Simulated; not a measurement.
Single-point calculation, with input and output: Ge₂Mo

Ge₂Mo (6 atoms in the cell), computed with DFT, PBE, plane waves, PAW, Ueff = 3 eV on Mo d, no spin polarisation.

The structure was made by a generator, so it may or may not be a known phase. Figures and captions count atoms from 1; the log counts them from 0 in places.

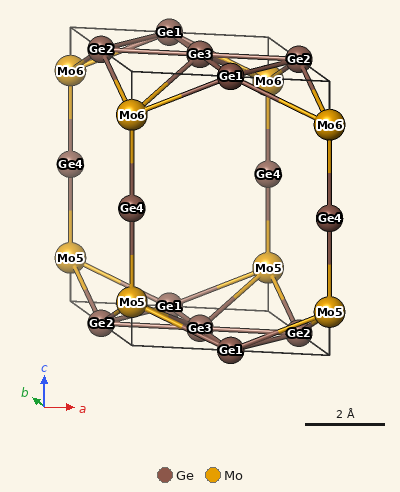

The structure (ball-and-stick view of the cell of the calculation, seen slightly off an axis; atoms are numbered from 1 in the order of the input). Near neighbours in the crystal (not all of them lie inside the picture): Ge has 4 Ge at 2.59 Å and 4 Mo at 2.83 Å; Ge has 2 Mo at 2.47 Å; Mo has 7 Ge at 2.47 to 2.83 Å and 1 Mo at 2.28 Å.

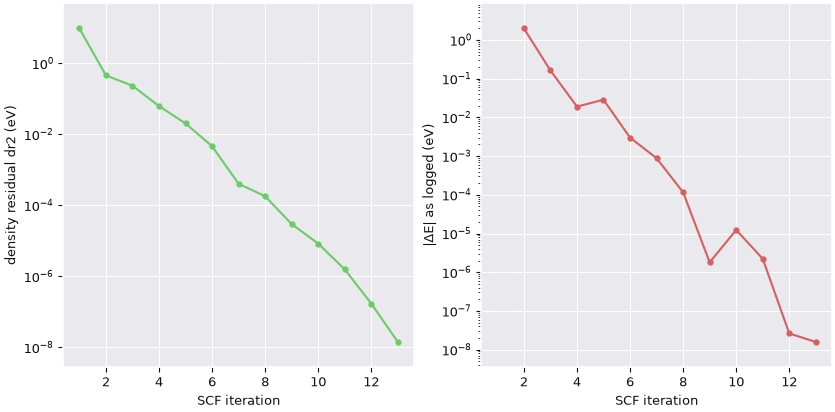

Convergence of the self-consistent field: density residual dr2 and size of the energy change against the SCF iteration. The residual falls at every step.

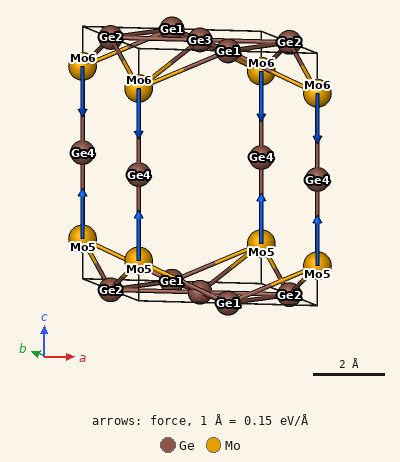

Forces on the atoms as blue arrows (ball-and-stick view of the cell of the calculation, seen slightly off an axis; atoms are numbered from 1 in the order of the input). The largest act on Mo5, Mo6 (0.22 eV/Å). The geometry is not a stationary point of this energy.

The input and output of the run follow.

**The input**
```yaml
crystal:
  lattice:
    - [5.1878521565, 0.0, 0.0]
    - [-2.5939260783, 4.4928117586, 0.0]
    - [0.0, 0.0, 7.2160158023]
  atoms:
    - { symbol: Ge, position: [0.5, 0.0, 0.0] }
    - { symbol: Ge, position: [0.0, 0.5, 0.0] }
    - { symbol: Ge, position: [0.5, 0.5, 0.0] }
    - { symbol: Ge, position: [0.0, 0.0, 0.5] }
    - { symbol: Mo, position: [0.0, 0.0, 0.1582530177] }
    - { symbol: Mo, position: [0.0, 0.0, 0.8417469823] }
basis:
  ecutwfc: 420
kpoints:
  mp_grid: { grid: [12, 12, 6] }
hamiltonian:
  xc: pbe
  hubbard: { sites: [{ species: Mo, l: d, u_eff: 3.0 }], double_counting: fll }
scf:
  occupations: { method: gaussian, width: 0.1 }
output:
  forces: true
  eigenvalues: true
  stress: true
```

Run as:
```bash
dft run input.yaml --threads 1 --pin off --max-ram 2560MiB --backend cpu --events-out ev --progress --plain --runs-dir out
```

**Output**
```
Ge: projections on atomic orbitals take those of the free atom [Ar] 3d10 4s2 4p2, of charge +0.00 (hamiltonian.pseudopotentials.projection_atoms); the dataset's partial waves leave at most 1.2e-6 of an orbital's norm unspanned inside its sphere
Mo: projections on atomic orbitals take those of the free atom [Ar 3d10] 4s2 4p6 4d5 5s1, of charge +0.00 (hamiltonian.pseudopotentials.projection_atoms); the dataset's partial waves leave at most 6.0e-6 of an orbital's norm unspanned inside its sphere
Engine: dft, x86_64-unknown-linux-gnu
Pseudopotentials: kind: paw
Pseudopotential: Ge, paw, valence charge 14, recommended cutoff 420 eV (normal), Ge.paw
Pseudopotential: Mo, paw, valence charge 14, recommended cutoff 420 eV (normal), Mo.paw
Functional definition: PBE
  parameter kappa = 0.804
  parameter beta = 0.06672455060314922
  exchange = pbe_x(kappa = kappa, mu = beta*pi^2/3)
  correlation = pbe_c(beta = beta)
Crystal: 6 atoms, lattice volume = 168.191 Å³
Basis set: ecut = 420 eV, 3283 PW (Γ), exchange–correlation on 72×72×100 points (8 copies of the dense FFT grid, shifted against one another)
Bands: 51, of which v1, the nominal top of the filled ones, is band 42 counted from 1 (41 counted from 0)
Symmetry: 24 space group operations
Space group: P6/mmm (ITA 191), of the structure as read, at distance tolerance 5.5e-5 Å
k-points: 76 of 864
Non-local potential: Ge, projectors of the file, l = 0: 2, l = 1: 2, l = 2: 3, l = 3: 1
Non-local potential: Mo, projectors of the file, l = 0: 3, l = 1: 2, l = 2: 2, l = 3: 1
PAW form: soft (Blöchl's): semilocal exchange-correlation on the pseudo side does not see the compensation charge
PAW one-centre angular grid: Ge, 590 points (default); XC on 64 Gauss nodes
PAW one-centre angular grid: Mo, 590 points (default); XC on 64 Gauss nodes
Initial density: superposition of atomic densities (chi_scale 0.1, normalization cell, long waves of neutral atoms under a Hubbard term (reshape's long-wave potential 0.00 eV rms, cloud 2.74 Å wide))
Initial wavefunctions: pseudopotential atomic-orbital guess
Functional: x = pbe(κ = 0.804, μ = 0.2195149727645171), c = pbe(β = 0.06672455060314922)
SCF iter   1: F=—  HF=-27080.038971 eV  |F-HF|=—  |Δ(HF+E_count)|=         —  Δρ=5.80e-2  dr2=9.67e0  ethr=3.10e-3  ⟨swp⟩=7.1  Hψ=14031  notcnv=0
preconditioner: auto → LDOS  [metal: Δε(μ)=0.020 eV  Ē_g=18.514 eV  σ=0.100 eV  W_gap=0.11  n_scr=40 (ndim 8)  ℏωp=23.6 eV  f_vac=0.205  D(μ)=4.70/eV (n_scr^D=34)  β→1.0]
SCF iter   2: F=—  HF=-27078.046176 eV  |F-HF|=—  |Δ(HF+E_count)|=    1.99e0  Δρ=1.77e-2  dr2=4.59e-1  ethr=3.10e-3  ⟨swp⟩=3.0  Hψ=8455  notcnv=0  defer=172
SCF iter   3: F=—  HF=-27078.208887 eV  |F-HF|=—  |Δ(HF+E_count)|=   1.63e-1  Δρ=8.49e-3  dr2=2.34e-1  ethr=5.47e-4  ⟨swp⟩=2.2  Hψ=7525  notcnv=0  defer=169
SCF iter   4: F=—  HF=-27078.227890 eV  |F-HF|=—  |Δ(HF+E_count)|=   1.90e-2  Δρ=5.48e-3  dr2=6.28e-2  ethr=2.78e-4  ⟨swp⟩=2.0  Hψ=6992  notcnv=0  defer=170
SCF iter   5: F=—  HF=-27078.199272 eV  |F-HF|=—  |Δ(HF+E_count)|=   2.86e-2  Δρ=3.08e-3  dr2=2.03e-2  ethr=7.48e-5  ⟨swp⟩=2.0  Hψ=6770  notcnv=0  defer=170
SCF iter   6: F=—  HF=-27078.196269 eV  |F-HF|=—  |Δ(HF+E_count)|=   3.00e-3  Δρ=1.65e-3  dr2=4.64e-3  ethr=2.42e-5  ⟨swp⟩=2.9  Hψ=7149  notcnv=0  defer=165
SCF iter   7: F=—  HF=-27078.195387 eV  |F-HF|=—  |Δ(HF+E_count)|=   8.82e-4  Δρ=5.26e-4  dr2=4.05e-4  ethr=5.52e-6  ⟨swp⟩=2.5  Hψ=6976  notcnv=0  defer=165
SCF iter   8: F=—  HF=-27078.195502 eV  |F-HF|=—  |Δ(HF+E_count)|=   1.16e-4  Δρ=3.16e-4  dr2=1.81e-4  ethr=4.82e-7  ⟨swp⟩=2.2  Hψ=5560  notcnv=0  defer=163
SCF iter   9: F=—  HF=-27078.195501 eV  |F-HF|=—  |Δ(HF+E_count)|=   1.80e-6  Δρ=1.60e-4  dr2=2.96e-5  ethr=2.16e-7  ⟨swp⟩=2.0  Hψ=5364  notcnv=0  defer=163
SCF iter  10: F=—  HF=-27078.195488 eV  |F-HF|=—  |Δ(HF+E_count)|=   1.24e-5  Δρ=8.95e-5  dr2=8.38e-6  ethr=3.53e-8  ⟨swp⟩=2.0  Hψ=6413  notcnv=0  defer=163
SCF iter  11: F=—  HF=-27078.195486 eV  |F-HF|=—  |Δ(HF+E_count)|=   2.22e-6  Δρ=4.17e-5  dr2=1.57e-6  ethr=9.98e-9  ⟨swp⟩=2.0  Hψ=5218  notcnv=0  defer=163
SCF iter  12: F=—  HF=-27078.195486 eV  |F-HF|=—  |Δ(HF+E_count)|=   2.62e-8  Δρ=1.33e-5  dr2=1.71e-7  ethr=1.87e-9  ⟨swp⟩=2.0  Hψ=6708  notcnv=0  defer=163
SCF iter  13: F=-27078.195486 eV  HF=-27078.195486 eV  |F-HF|=1.69e-8  |Δ(HF+E_count)|=   1.58e-8  Δρ=3.70e-6  dr2=1.42e-8  ethr=1.19e-10  ⟨swp⟩=13.3  Hψ=16716  notcnv=0
SCF 1 converged in 13 iterations: F = -27078.195486 eV  dr2 = 1.42e-8
  greatest PAW one-centre occupation: 0.998 electrons in one spin orbital (limit 2), on the Mo atom at site 5 (counted from 0), in its partial waves of l = 0
SCF converged after 13 iterations
Free energy (F): -27078.195486 eV
Harris-Foulkes:  -27078.195486 eV  (|F-HF|=1.69e-8)
Internal energy: -27078.162836 eV  (E = F + TS)
E sigma→0 (E₀):  -27078.179161 eV
Entropy (-TS):   -0.032650 eV (-5.442 meV/atom)
Fermi energy:    7.009124 eV
--- Per-component energies (eV) ---
  E_band       = -1163.001852
  E_kinetic    = 1327.233887
  E_local      = -16733.061088  (includes V_loc(G=0)·N_el)
  E_nonlocal   = 1961.196139
  E_hartree    = 7262.818727
  E_xc         = -664.538187
  E_vxc        = -709.840256  (∫ρ·V_xc dr)
  E_hubbard    = 7.390869  (on-site DFT+U / exact-exchange correction)
  E_vhub       = -1.393988  (the Hubbard potential's part of the band-sum identity)
  E_paw        = -14479.048110  (= ΣΔE_a)
  E_vpaw       = -1532.779761  (= ΣTr[D̂ρ^β])
  E_aug_tail   = 0.001303  (compensation charges beyond the density's cutoff)
  E_ewald      = -5760.156376
  E_smearing   = -0.032650  (= −TS)
  E_closure    = 0.000000  (closes the sum)
  Σ components = -27078.195486   (vs F -27078.195486, Δ=0.00e0)
--- Forces (eV/Å), atoms counted from 1 ---
  atom   1  Ge     0.00000000    -0.00000000    -0.00000000
  atom   2  Ge     0.00000000     0.00000000     0.00000000
  atom   3  Ge     0.00000000     0.00000000    -0.00000000
  atom   4  Ge     0.00000000     0.00000000     0.00000000
  atom   5  Mo     0.00000000     0.00000000     0.22040212
  atom   6  Mo     0.00000000    -0.00000000    -0.22040212
  max |Σ_I F_I| component: 2.42e-29 eV/Å
--- Stress (GPa, compression-positive) ---
       -0.256527       0.000000       0.000000
        0.000000      -0.256527       0.000000
        0.000000      -0.000000       0.357204
  P = ⅓ Tr σ = -0.0520 GPa (-0.520 kbar)
--- Band table (eV; the first three rows and the last of 76) ---
  k-point 0: bands = ["-53.8327", "-53.4733", "-28.8523", "-27.9224", "-27.9224", "-27.6399", "-27.6399", "-26.9089", "-17.8594", "-17.8019", "-17.8019", "-17.7003", "-17.6345", "-17.6252", "-17.6252", "-17.5810", "-17.5810", "-17.5462", "-17.5445", "-17.5445", "-17.5086", "-17.5086", "-17.4534", "-17.1738", "-17.1738", "-17.0826", "-17.0826", "-17.0817", "-5.0233", "-0.8585", "0.7308", "0.7308", "1.8679", "2.1889", "2.1889", "3.0633", "5.3213", "5.7372", "6.0681", "6.0681", "6.3363", "6.3363", "8.2571", "8.2571", "8.4299", "8.4299", "9.4573", "9.7695", "9.7695", "10.9090", "11.7163"]
  k-point 1: bands = ["-53.8325", "-53.4731", "-28.8508", "-27.9225", "-27.9225", "-27.6399", "-27.6399", "-26.9115", "-17.8594", "-17.8019", "-17.8019", "-17.7003", "-17.6345", "-17.6252", "-17.6252", "-17.5810", "-17.5810", "-17.5461", "-17.5445", "-17.5445", "-17.5086", "-17.5086", "-17.4534", "-17.1738", "-17.1738", "-17.0826", "-17.0826", "-17.0801", "-5.0214", "-0.8042", "0.7313", "0.7313", "1.8681", "2.1941", "2.1941", "3.0627", "4.4820", "6.0624", "6.0624", "6.4017", "6.4017", "6.5450", "8.0908", "8.0908", "8.2598", "8.2598", "9.6026", "10.0935", "10.0935", "11.0458", "11.6839"]
  k-point 2: bands = ["-53.8322", "-53.4727", "-28.8479", "-27.9226", "-27.9226", "-27.6397", "-27.6397", "-26.9166", "-17.8594", "-17.8019", "-17.8019", "-17.7003", "-17.6345", "-17.6252", "-17.6252", "-17.5810", "-17.5810", "-17.5462", "-17.5445", "-17.5445", "-17.5086", "-17.5086", "-17.4534", "-17.1738", "-17.1738", "-17.0827", "-17.0827", "-17.0770", "-5.0177", "-0.6851", "0.7321", "0.7321", "1.8684", "2.2046", "2.2046", "3.0850", "3.6797", "6.0510", "6.0510", "6.5930", "6.5930", "7.2438", "7.5433", "7.5433", "8.2651", "8.2651", "9.9398", "10.5387", "10.5387", "11.0341", "11.7457"]
  k-point 75: bands = ["-53.8325", "-53.4729", "-28.8453", "-27.9255", "-27.9255", "-27.6392", "-27.6392", "-26.9194", "-17.7579", "-17.7273", "-17.7273", "-17.6407", "-17.6407", "-17.6298", "-17.6298", "-17.6065", "-17.5810", "-17.5700", "-17.5700", "-17.5687", "-17.5629", "-17.5629", "-17.5478", "-17.1737", "-17.1737", "-17.0828", "-17.0828", "-17.0754", "-3.2213", "-3.2213", "-0.7039", "-0.4734", "3.3023", "3.4488", "3.4488", "5.0293", "5.0293", "5.6688", "5.6688", "6.1887", "6.4532", "6.6576", "6.6576", "7.9235", "7.9235", "8.2202", "8.2202", "8.6452", "10.4517", "10.4517", "11.2680"]
Occupation matrices written to [file]
```

**Results in brief**

| quantity | value |
| --- | --- |
| outcome | converged |
| space group (tolerance 0.01 Å) | P6/mmm (191) |
| electrons treated | 84 |
| free energy | −27078.1955 eV |
| Fermi energy | 7.009 eV |
| gap on the k-point mesh | none (metallic) |
| pressure | −0.05 GPa |
| largest force (length of the vector) | 0.220 eV/Å |
| hardware | 1 thread of AMD EPYC (Zen 3), 176 GiB of memory available, shared host |
| wall time | 59 s |
| peak memory | 1.2 GiB |

Settings chosen away from the usual ones: hamiltonian.hubbard set to {"sites": [{"species": "Mo", "l": "d", "u_eff": 3.0}], "double_counting": "fll"}.
